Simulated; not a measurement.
**A series of single points on Pt2HS4**

System: Pt2HS4 (slab, 14 atoms in the cell).
Method: DFT PBE+D3(BJ), scalar-relativistic, plane waves, PAW, PAW set soft_1, no spin polarisation.

The 9 runs differ only in the geometry, by a shift of atoms along one path in a fixed cell. The shift s is measured from run 5: H13 moves along the Cartesian direction (0.00, 0.00, 1.00), and H14 with it in fixed proportion.

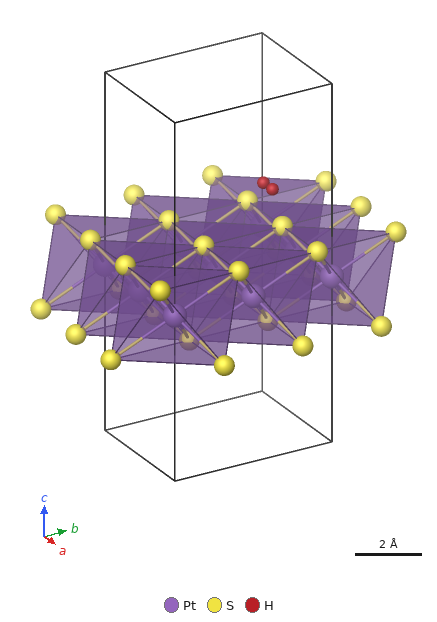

Figure 1. The structure of run 5 (polyhedral view of the cell of the calculation, with the vacuum cut short, seen slightly off an axis; polyhedra are completed across the faces of the cell). An atom can appear more than once, as a periodic image.

## Input of run 5
```yaml
crystal:
  lattice:
    - [7.0826088352, 0.0, 0.0]
    - [-3.5413044176, 6.1337191764, 0.0]
    - [0.0, 0.0, 20.4838788096]
  atoms:
    - { symbol: Pt, position: [0.0, 0.0, 0.2559056053] }
    - { symbol: Pt, position: [0.0, 0.5, 0.2559056053] }
    - { symbol: Pt, position: [0.5, 0.0, 0.2559056053] }
    - { symbol: Pt, position: [0.5, 0.5, 0.2559056053] }
    - { symbol: S, position: [0.1666666667, 0.3333333333, 0.3165356947] }
    - { symbol: S, position: [0.1666666667, 0.8333333333, 0.3165356947] }
    - { symbol: S, position: [0.6666666667, 0.3333333333, 0.3165356947] }
    - { symbol: S, position: [0.6666666667, 0.8333333333, 0.3165356947] }
    - { symbol: S, position: [0.3333333333, 0.1666666667, 0.1952755158] }
    - { symbol: S, position: [0.3333333333, 0.6666666667, 0.1952755158] }
    - { symbol: S, position: [0.8333333333, 0.1666666667, 0.1952755158] }
    - { symbol: S, position: [0.8333333333, 0.6666666667, 0.1952755158] }
    - { symbol: H, position: [0.7684561093, 0.6666666667, 0.4009923553] }
    - { symbol: H, position: [0.8982105573, 0.6666666667, 0.4009923553] }
basis:
  ecutwfc: 420
kpoints:
  mp_grid: { grid: [6, 6, 1] }
hamiltonian:
  xc: pbe
  pseudopotentials: { kind: paw, paw: { folder: soft_1 } }
  dispersion: d3bj
scf:
  occupations: { method: gaussian, width: 0.05 }
output:
  forces: true
  eigenvalues: true
efield:
  axis: 3
  dipole_correction: true
  ramp_width: 0.04
```

Command:
```bash
dft run input.yaml --threads 2 --pin off --max-ram 6144MiB --backend cpu --events-out ev --progress --plain --runs-dir out
```

Run 3 differs from it as follows:
```diff
-    - { symbol: H, position: [0.7684561093, 0.6666666667, 0.4009923553] }
-    - { symbol: H, position: [0.8982105573, 0.6666666667, 0.4009923553] }
+    - { symbol: H, position: [0.7684561093, 0.6666666667, 0.3697482728] }
+    - { symbol: H, position: [0.8982105573, 0.6666666667, 0.3697482728] }
```

## Results, with one run withheld

| run | shift s of H13 (Å) | free energy per atom, from the lowest run given (meV) | gap on the mesh (eV) | force along the path (eV/Å) |
| --- | --- | --- | --- | --- |
| 1 | −1.2800 | 98.30 | 1.36 | 1.865 |
| 2 | −0.9600 | 62.75 | 1.42 | 1.293 |
| 3 | −0.6400 | ? | ? | ? |
| 4 | −0.3200 | 21.72 | 1.58 | 0.564 |
| 5 | 0.0000 | 11.06 | 1.65 | 0.376 |
| 6 | 0.3200 | 4.34 | 1.71 | 0.216 |
| 7 | 0.8700 | 0.00 | 1.78 | 0.027 |
| 8 | 1.2700 | 0.17 | 1.80 | −0.030 |
| 9 | 1.8700 | 1.92 | 1.81 | −0.044 |

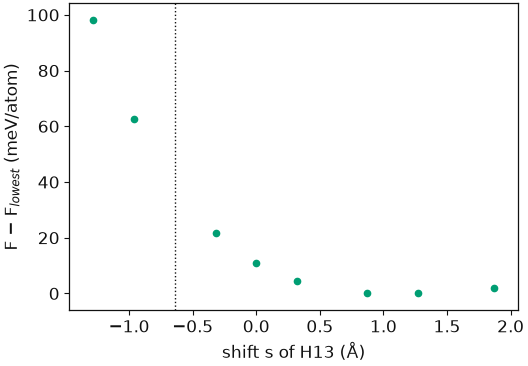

Figure 2. Free energy per atom of the runs given; the dotted line marks run 3.

Fit the runs given and predict run 3.

A cubic polynomial in the coordinate, fitted to the 8 runs given, misses them by at most 1.44 meV per atom. With x = s − 0.2213, it reads F = 5.3342 − 18.109 x + 19.647 x² − 6.0924 x³ (meV per atom). At run 3 it gives 39.40 meV per atom, and the run itself gives 37.81. The slope of the fit gives a force −dF/ds of 0.917 eV/Å along the path (summed over the atoms that move), and the printed forces give 0.880 eV/Å. The fit has its minimum at s = 0.8904 Å. The fit misses that run by 1.59 meV per atom. The gap on the mesh goes, without turning, from 1.36 eV in run 1 to 1.81 eV in run 9; run 3 has 1.48 eV. These are gaps of this functional on this mesh, which can miss the band edges; they aren't the measured gap.

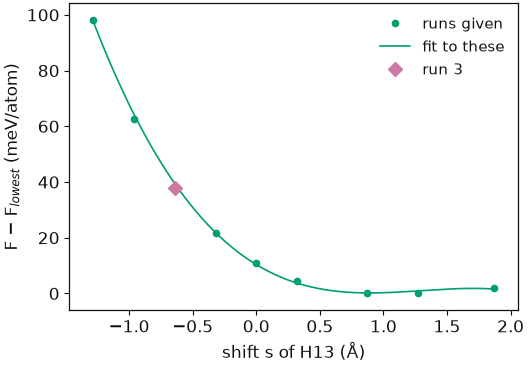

Figure 3. The fit and the withheld run.

## Output, shortened to warnings, some set-up lines, iterations and results (run 3)
```
Basis set: ecut = 420 eV, 17463 PW (Γ), exchange–correlation on 96×96×288 points (8 copies of the dense FFT grid, shifted against one another)
Symmetry: 2 space group operations
k-points: 13 of 36 (time reversal used)
Initial density: superposition of atomic densities (neutral atoms: chi_scale 0, normalization atom)
[...]
SCF iter   1: F=—  HF=-57359.744688 eV  |F-HF|=—  |Δ(HF+E_count)|=         —  Δρ=5.26e-2  dr2=3.05e1  ethr=3.10e-3  p=0.000 e·Å  D=2.86e-6 V/Å  ΔV_dip=-0.00 eV  …
SCF iter   2: F=—  HF=-57356.388474 eV  |F-HF|=—  |Δ(HF+E_count)|=    3.36e0  Δρ=2.82e-2  dr2=1.23e1  ethr=3.10e-3  p=-0.038 e·Å  D=-7.75e-3 V/Å  ΔV_dip=0.16 eV  …
SCF iter   3: F=—  HF=-57354.095249 eV  |F-HF|=—  |Δ(HF+E_count)|=    2.29e0  Δρ=1.11e-2  dr2=5.00e-1  ethr=3.10e-3  p=0.020 e·Å  D=3.99e-3 V/Å  ΔV_dip=-0.08 eV  …
SCF iter   4: F=—  HF=-57354.237197 eV  |F-HF|=—  |Δ(HF+E_count)|=   1.42e-1  Δρ=5.95e-3  dr2=2.15e0  ethr=4.10e-4  p=-0.106 e·Å  D=-2.15e-2 V/Å  ΔV_dip=0.44 eV  …
SCF iter   5: F=—  HF=-57354.018653 eV  |F-HF|=—  |Δ(HF+E_count)|=   2.19e-1  Δρ=9.80e-4  dr2=1.23e-2  ethr=4.10e-4  p=0.042 e·Å  D=8.54e-3 V/Å  ΔV_dip=-0.17 eV  …
SCF iter   6: F=—  HF=-57354.018206 eV  |F-HF|=—  |Δ(HF+E_count)|=   4.47e-4  Δρ=3.74e-4  dr2=2.27e-3  ethr=1.01e-5  p=0.049 e·Å  D=1.00e-2 V/Å  ΔV_dip=-0.21 eV  …
SCF iter   7: F=—  HF=-57354.018506 eV  |F-HF|=—  |Δ(HF+E_count)|=   3.00e-4  Δρ=2.03e-4  dr2=9.40e-4  ethr=1.86e-6  p=0.053 e·Å  D=1.08e-2 V/Å  ΔV_dip=-0.22 eV  …
SCF iter   8: F=—  HF=-57354.018442 eV  |F-HF|=—  |Δ(HF+E_count)|=   6.45e-5  Δρ=9.57e-5  dr2=1.11e-4  ethr=7.70e-7  p=0.053 e·Å  D=1.08e-2 V/Å  ΔV_dip=-0.22 eV  …
SCF iter   9: F=—  HF=-57354.018487 eV  |F-HF|=—  |Δ(HF+E_count)|=   4.50e-5  Δρ=3.39e-5  dr2=2.37e-5  ethr=9.12e-8  p=0.054 e·Å  D=1.10e-2 V/Å  ΔV_dip=-0.22 eV  …
SCF iter  10: F=—  HF=-57354.018846 eV  |F-HF|=—  |Δ(HF+E_count)|=   3.59e-4  Δρ=1.62e-5  dr2=4.05e-6  ethr=1.94e-8  p=0.054 e·Å  D=1.10e-2 V/Å  ΔV_dip=-0.23 eV  …
SCF iter  11: F=—  HF=-57354.018846 eV  |F-HF|=—  |Δ(HF+E_count)|=   2.59e-8  Δρ=5.29e-6  dr2=2.89e-7  ethr=3.32e-9  p=0.054 e·Å  D=1.10e-2 V/Å  ΔV_dip=-0.23 eV  …
SCF iter  12: F=-57354.018846 eV  HF=-57354.018846 eV  |F-HF|=1.88e-8  |Δ(HF+E_count)|=   1.35e-7  Δρ=1.55e-6  dr2=2.17e-8  ethr=8.20e-11  p=0.054 e·Å  D=1.10e-2 V/Å  …
SCF 1 converged in 12 iterations: F = -57354.018846 eV  dr2 = 2.17e-8
SCF converged after 12 iterations
Free energy (F): -57354.018846 eV
Harris-Foulkes:  -57354.018846 eV  (|F-HF|=1.88e-8)
Internal energy: -57354.018846 eV  (E = F + TS)
E sigma→0 (E₀):  -57354.018846 eV
Fermi energy:    -1.143455 eV
Dipole field:    D = 0.011050 V/Å  (p = 0.054340 e·Å, saw-weighted, corrected)
Work function:   Φ+ = 5.1201 eV   Φ− = 5.3464 eV
Levels:          The Fermi level and band energies are counted from a zero that moves with the ramp; work functions are not
--- Per-component energies (eV) ---
  E_band       = -2744.517940
  E_kinetic    = 3249.572548
  E_local      = -83626.614157  (includes V_loc(G=0)·N_el)
  E_nonlocal   = 1088.712198
  E_hartree    = 39828.411989
  E_xc         = -1655.537221
  E_vxc        = -1766.537155  (∫ρ·V_xc dr)
  E_paw        = -42802.778176  (= ΣΔE_a)
  E_vpaw       = -1347.159559  (= ΣTr[D̂ρ^β])
  E_aug_tail   = 0.002593  (compensation charges beyond the density's cutoff)
  E_efield     = 0.000300  (sawtooth field / dipole correction)
  E_vefield    = 0.683759  (∫n·V_field dr)
  E_ewald      = 26567.748031
  E_disp       = -3.536952  (pairwise vdW)
  E_smearing   = -0.000000  (= −TS)
  E_closure    = 0.000000  (closes the sum)
  Σ components = -57354.018846   (vs F -57354.018846, Δ=0.00e0)
--- Forces (eV/Å), atoms counted from 1 ---
  atom   1  Pt    -0.00000000    -0.08274636     0.16370185
  atom   2  Pt    -0.01696519    -0.01334994     0.03135662
  atom   3  Pt     0.00000000     0.06926653    -0.15609119
  atom   4  Pt     0.01696519    -0.01334994     0.03135662
  atom   5  S     -0.00000000     0.00626746    -0.00403001
  atom   6  S      0.50600441     0.30686545    -0.26469737
  atom   7  S     -0.00000000    -0.67373374    -0.24691935
  atom   8  S     -0.50600441     0.30686545    -0.26469737
  atom   9  S     -0.11014902     0.07116737    -0.03982611
  atom  10  S      0.00000000    -0.14840617    -0.08135251
  atom  11  S      0.11014902     0.07116737    -0.03982611
  atom  12  S      0.00000000    -0.00554043    -0.00847741
  atom  13  H      2.15669641     0.05276287     0.43977349
  atom  14  H     -2.15669641     0.05276287     0.43977349
  max |Σ_I F_I| component: 4.46e-5 eV/Å
```

Notes: Spin–orbit coupling is left out, which matters for Pt.

Timing: 9 timed runs behind this (PBE+D3(BJ) single point; inputs of 14 atoms) took 39 to 48 s of wall time each (median 42 s), on 2 threads of Intel Xeon Platinum 8488C (Sapphire Rapids). The hosts were shared with other jobs. The program was a development build.
